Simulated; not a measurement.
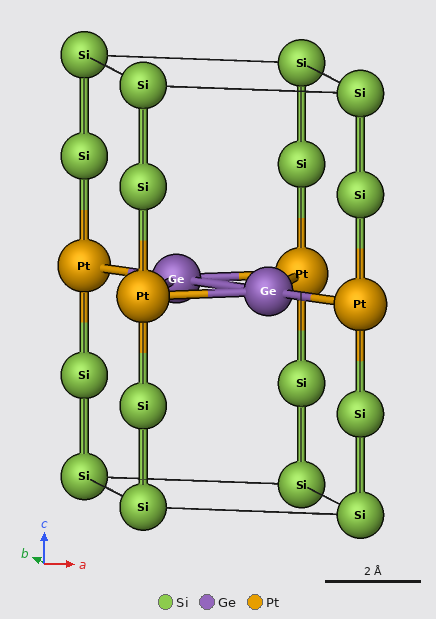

The figure gives a ball-and-stick picture of the atoms, viewed slightly off an axis. One conventional unit cell is framed, with atoms on its boundary repeated. Cell: a = 4.78 Å, b = 4.78 Å, c = 9.05 Å, α = 90.00°, β = 90.00°, γ = 120.00°.

The model was built from a random cell made by a generator, so it need not be a real form of the compound. Earlier steps of the study may have refined or changed the cell and positions. A calculation with the program used it as input.

Q: What structure is drawn here?

A: The structure is one of Si$_{3}$Ge$_{2}$Pt. The symmetry is that of P6/mmm (No. 191), on a primitive hexagonal lattice. Cell content 3 Si, 2 Ge, 1 Pt; Z = 1. Counting contacts within bonding distance, the coordination numbers are Si 2, Ge 6 and Pt 8.

Calculation details: DFT PBE, scalar-relativistic, plane waves, PAW; a cutoff energy of 420 eV, k-mesh 12×12×4, Gaussian smearing of 0.1 eV, no spin polarisation.

Q: Is it conducting or gapped at this level?

A: A metal: bands cross the Fermi level.

Q: Give the Bader charge of each element.

A: Si -0.06 to +0.22 e; Ge +0.34 e; Pt -1.06 e.

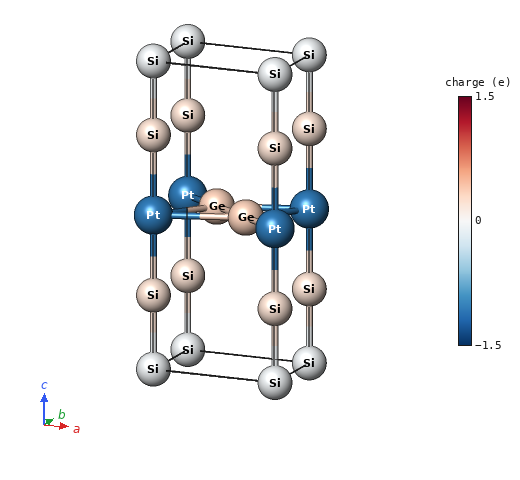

The atoms coloured by those charges. The run's cell of 6 atoms is drawn.

Q: Is the structure in equilibrium?

A: Yes. All forces vanish to within 0.01 eV/Å. The pressure is 0.0 GPa, close to zero.

The PBE single point behind this (6 atoms in its input) needed 76 s of wall time on one thread of Intel Xeon 6975P-C (Granite Rapids), with a peak memory of 0.9 GiB. Command: `dft run input.yaml --threads 1 --pin off --max-ram 2560MiB --backend cpu --events-out ev --progress --plain --runs-dir out`. The host was shared with other jobs. The program was a development build.
